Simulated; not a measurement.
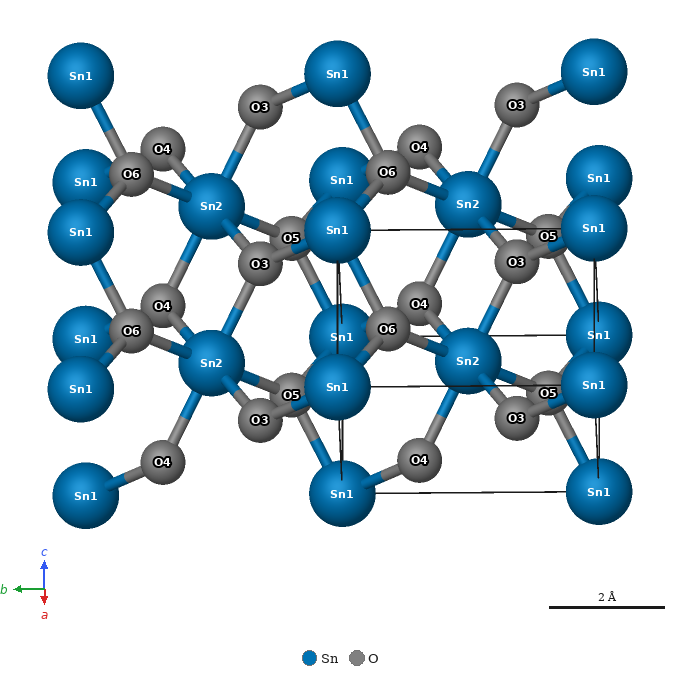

Figure 1. The input geometry (ball-and-stick view of the cell of the calculation, repeated 1 × 2 × 2, seen at an oblique angle; atoms are numbered from 1 in the order of the input). An atom can appear more than once, as a periodic image. Near neighbours in the periodic cell (some may lie outside the picture): Sn has 6 O at 1.94 Å; O has 3 Sn at 1.94 Å.

SnO₂: single-point calculation

SnO₂ (P4₂/mnm, 6 atoms in the cell), computed with DFT, PBE, PAW with the program's default frozen-core files, scalar-relativistic, no spin polarisation.

Its volume is 0.80 times that of the source entry. It belongs to a series of runs on one base structure; here: volume scaled by 0.8, to set the pressure. Figures and captions count atoms from 1; the log counts them from 0 in places.

Input file
```yaml
crystal:
  lattice:
    - [4.4809955156, 0.0, 0.0]
    - [0.0, 4.4809955156, 0.0]
    - [0.0, 0.0, 3.0061413977]
  atoms:
    - { symbol: Sn, position: [0.0, 0.0, 0.0] }
    - { symbol: Sn, position: [0.5, 0.5, 0.5] }
    - { symbol: O, position: [0.3065722715, 0.3065722715, 0.0] }
    - { symbol: O, position: [0.6934277285, 0.6934277285, 0.0] }
    - { symbol: O, position: [0.8065722715, 0.1934277285, 0.5] }
    - { symbol: O, position: [0.1934277285, 0.8065722715, 0.5] }
kpoints:
  mp_grid: { grid: [8, 8, 11] }
scf:
  occupations: { method: fermi_dirac, width: 0.05 }
hamiltonian:
  xc: pbe
  pseudopotentials: { kind: paw }
output:
  forces: true
  stress: true
  eigenvalues: true
```

Hardware: 2 threads of Intel Xeon @ 2.50GHz (Skylake/Cascade Lake), 189 GiB of memory available, shared host.

Run as:
```bash
dft run input.yaml --threads 2 --pin off --max-ram 5120MiB --backend cpu --events-out ev --progress --plain --runs-dir out
```

Log
```
Engine: dft, x86_64-unknown-linux-gnu
Pseudopotentials: kind: paw
Pseudopotential: Sn, paw, valence charge 14, recommended cutoff 420 eV (normal), Sn.paw
Pseudopotential: O, paw, valence charge 6, recommended cutoff 420 eV (normal), O.paw
Functional definition: PBE
  parameter kappa = 0.804
  parameter beta = 0.06672455060314922
  exchange = pbe_x(kappa = kappa, mu = beta*pi^2/3)
  correlation = pbe_c(beta = beta)
Crystal: 6 atoms, lattice volume = 60.361 Å³
Basis set: ecut = 420 eV, 1187 PW (Γ), exchange–correlation on 60×60×48 points (8 copies of the dense FFT grid, shifted against one another)
Bands: 32, of which v1, the nominal top of the filled ones, is band 26 counted from 1 (25 counted from 0)
Symmetry: 16 space group operations
Space group: P42/mnm (ITA 136), of the structure as read, at distance tolerance 3.9e-5 Å
k-points: 90 of 704
Non-local potential: Sn, projectors of the file, l = 0: 2, l = 1: 2, l = 2: 2, l = 3: 2
Non-local potential: O, projectors of the file, l = 0: 2, l = 1: 2, l = 2: 1
PAW form: soft (Blöchl's): semilocal exchange-correlation on the pseudo side does not see the compensation charge
PAW one-centre angular grid: Sn, 590 points (default); XC on 64 Gauss nodes
PAW one-centre angular grid: O, 110 points (default); XC on 64 Gauss nodes
Initial density: superposition of atomic densities (neutral atoms: chi_scale 0, normalization atom), corrected by the library's trained network
Initial wavefunctions: pseudopotential atomic-orbital guess
Functional: x = pbe(κ = 0.804, μ = 0.2195149727645171), c = pbe(β = 0.06672455060314922)
SCF iter   1: F=—  HF=-14315.331850 eV  |F-HF|=—  |Δ(HF+E_count)|=         —  Δρ=1.96e-3  dr2=7.79e-4  ethr=1.77e-3  ⟨swp⟩=6.1  Hψ=12796  notcnv=0  defer=4
preconditioner: auto → Resta (q_TF=auto, 2.661 Å⁻¹)  ε∞=3.6  [insulator: Δε(μ)=3.446 eV  Ē_g=21.481 eV  σ=0.050 eV  W_gap=1.00  n_scr=18 (ndim 8)  ℏωp=34.5 eV  f_vac=0.002  D(μ)=0.00/eV (n_scr^D=0)  ε∞_Penn≈3.6]
SCF iter   2: F=—  HF=-14315.333787 eV  |F-HF|=—  |Δ(HF+E_count)|=   1.94e-3  Δρ=1.14e-3  dr2=2.51e-4  ethr=1.50e-6  ⟨swp⟩=2.0  Hψ=5884  notcnv=0  defer=19
SCF iter   3: F=—  HF=-14315.334096 eV  |F-HF|=—  |Δ(HF+E_count)|=   3.09e-4  Δρ=2.73e-4  dr2=3.41e-5  ethr=4.82e-7  ⟨swp⟩=2.1  Hψ=3836  notcnv=0
automatic band count: iteration 3 solves 31 bands in place of 32: the levels show a gap, and the empty bands left out lie too high to hold charge; the band table lists the bands solved (type scf.n_extra_bands for more)
SCF iter   4: F=—  HF=-14315.334029 eV  |F-HF|=—  |Δ(HF+E_count)|=   6.74e-5  Δρ=7.69e-5  dr2=3.01e-6  ethr=6.56e-8  ⟨swp⟩=2.2  Hψ=4037  notcnv=0
SCF iter   5: F=—  HF=-14315.334030 eV  |F-HF|=—  |Δ(HF+E_count)|=   1.01e-6  Δρ=3.21e-5  dr2=5.62e-7  ethr=5.78e-9  ⟨swp⟩=2.6  Hψ=4616  notcnv=0
SCF iter   6: F=-14315.334030 eV  HF=-14315.334030 eV  |F-HF|=1.01e-9  |Δ(HF+E_count)|=   3.49e-7  Δρ=6.17e-6  dr2=1.55e-8  ethr=1.92e-10  ⟨swp⟩=6.4  Hψ=13500  notcnv=0
SCF 1 converged in 6 iterations: F = -14315.334030 eV  dr2 = 1.55e-8
  greatest PAW one-centre occupation: 0.998 electrons in one spin orbital (limit 2), on the Sn atom at site 1 (counted from 0), in its partial waves of l = 2
```

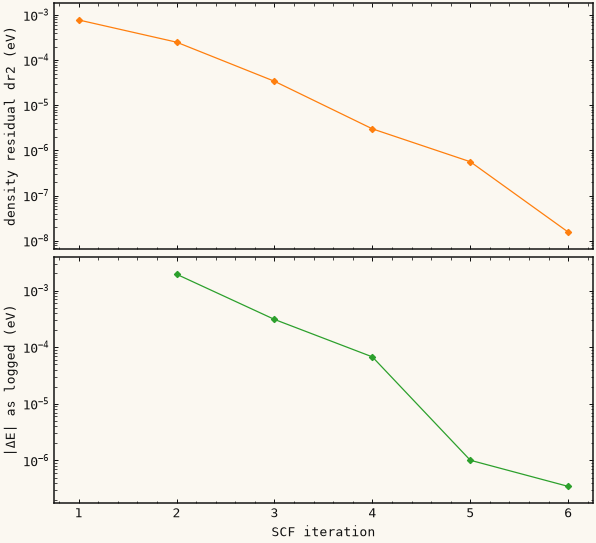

Figure 2. Convergence of the self-consistent field: density residual dr2 and size of the energy change against the SCF iteration. The residual falls at every step.

```
SCF converged after 6 iterations
Free energy (F): -14315.334030 eV
Harris-Foulkes:  -14315.334030 eV  (|F-HF|=1.01e-9)
Internal energy: -14315.334030 eV  (E = F + TS)
E sigma→0 (E₀):  -14315.334030 eV
Fermi energy:    14.027309 eV
--- Per-component energies (eV) ---
  E_band       = 25.609760
  E_kinetic    = 1112.548043
  E_local      = -2531.970281  (includes V_loc(G=0)·N_el)
  E_nonlocal   = 139.426071
  E_hartree    = 1389.519640
  E_xc         = -1061.401473
  E_vxc        = -572.913023  (∫ρ·V_xc dr)
  E_paw        = -8937.326693  (= ΣΔE_a)
  E_vpaw       = -900.529613  (= ΣTr[D̂ρ^β])
  E_aug_tail   = 0.010208  (compensation charges beyond the density's cutoff)
  E_ewald      = -4426.139546
  E_smearing   = -0.000000  (= −TS)
  E_closure    = -0.000000  (closes the sum)
  Σ components = -14315.334030   (vs F -14315.334030, Δ=0.00e0)
--- Forces (eV/Å), atoms counted from 1 ---
  atom   1  Sn     0.00000000    -0.00000000    -0.00000000
  atom   2  Sn    -0.00000000    -0.00000000    -0.00000000
  atom   3  O     -0.75190388    -0.75190388     0.00000000
  atom   4  O      0.75190388     0.75190388    -0.00000000
  atom   5  O     -0.75190388     0.75190388     0.00000000
  atom   6  O      0.75190388    -0.75190388    -0.00000000
  max |Σ_I F_I| component: 2.22e-16 eV/Å
--- Stress (GPa, compression-positive) ---
       62.387566       0.000000       0.000000
        0.000000      62.387566       0.000000
        0.000000       0.000000      82.574560
  P = ⅓ Tr σ = 69.1166 GPa (691.166 kbar)
--- Band table (eV; the first three rows and the last of 90) ---
  k-point 0: bands = ["-9.3311", "-8.5440", "-7.5267", "-7.4452", "-7.4291", "-7.4291", "-7.1830", "-6.9886", "-6.9650", "-6.9650", "-6.9360", "-5.4275", "-5.4275", "-2.4005", "3.7341", "7.5963", "7.5963", "7.7833", "8.4762", "10.0685", "10.6531", "11.2585", "11.2585", "11.3422", "11.3422", "12.2761", "15.7348", "19.6557", "19.6557", "20.1124", "23.6714"]
  k-point 1: bands = ["-9.2698", "-8.4280", "-7.6370", "-7.6370", "-7.5376", "-7.4171", "-7.1755", "-6.9940", "-6.9940", "-6.9891", "-6.9224", "-5.1367", "-5.1367", "-2.4900", "3.6822", "7.7003", "7.7003", "7.7354", "8.5360", "9.5151", "10.6171", "10.7852", "10.7852", "11.4537", "11.4537", "12.1804", "16.2126", "20.0703", "20.0703", "20.3652", "23.2155"]
  k-point 2: bands = ["-9.0977", "-8.0987", "-8.0548", "-8.0548", "-7.5681", "-7.3378", "-7.1544", "-7.0463", "-7.0463", "-6.9912", "-6.8796", "-4.5123", "-4.5123", "-2.7721", "3.5685", "7.6582", "7.9873", "7.9873", "8.3826", "8.7140", "9.9238", "9.9238", "10.3248", "11.4337", "11.4337", "11.9053", "17.3099", "20.9470", "21.0944", "21.0944", "22.5878"]
  k-point 89: bands = ["-8.9359", "-8.9359", "-8.1989", "-8.1989", "-7.1939", "-7.1939", "-7.0259", "-7.0259", "-6.9657", "-6.9657", "-4.9766", "-4.9766", "-3.0220", "-3.0220", "3.5006", "3.5006", "6.4936", "6.4936", "9.6748", "9.6748", "9.9430", "9.9430", "11.1665", "11.1665", "11.2176", "11.2176", "19.1573", "19.1573", "22.0453", "22.0453", "24.9800"]
```

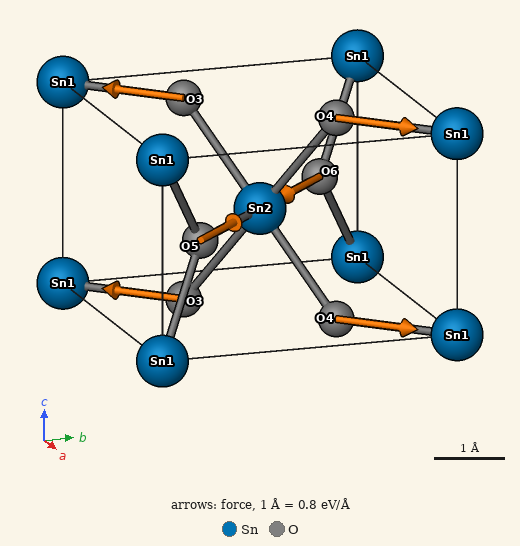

Figure 3. Forces on the atoms as orange arrows (ball-and-stick view of the cell of the calculation, seen slightly off an axis; atoms are numbered from 1 in the order of the input). The largest act on all 4 O atoms (1.06 eV/Å). The geometry is not a stationary point of this energy.

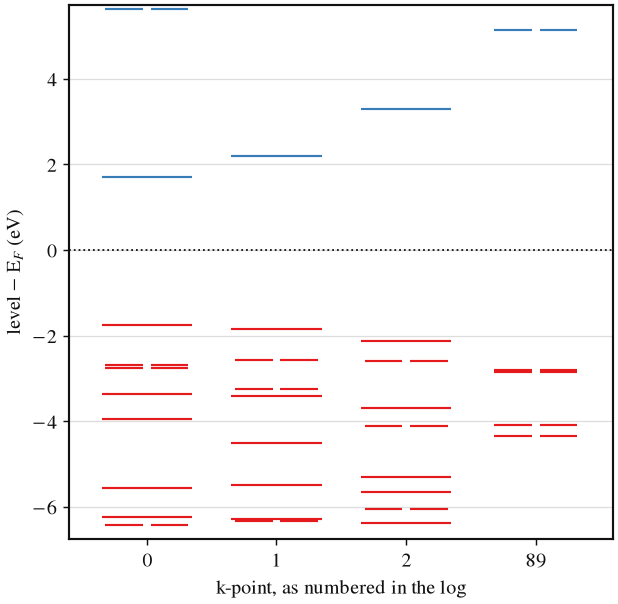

Figure 4. Kohn–Sham levels near the Fermi level (dotted) at the few k-points that the log prints; levels within 0.02 eV of each other stand side by side. Among these points the highest filled and lowest empty levels are 3.46 eV apart, which is the gap on the mesh.

Summary

```csv
quantity,value
outcome,converged
space group (tolerance 0.01 Å),P4₂/mnm (136)
electrons treated,52
free energy,−14315.3340 eV
Fermi energy,14.027 eV
gap on the k-point mesh,3.46 eV
pressure,69.12 GPa
largest force (length of the vector),1.063 eV/Å
wall time,9.2 s (CPU time 17 s)
peak memory,0.44 GiB
```

The cell is under a pressure of 69 GPa at this level, so it is not at its equilibrium volume.
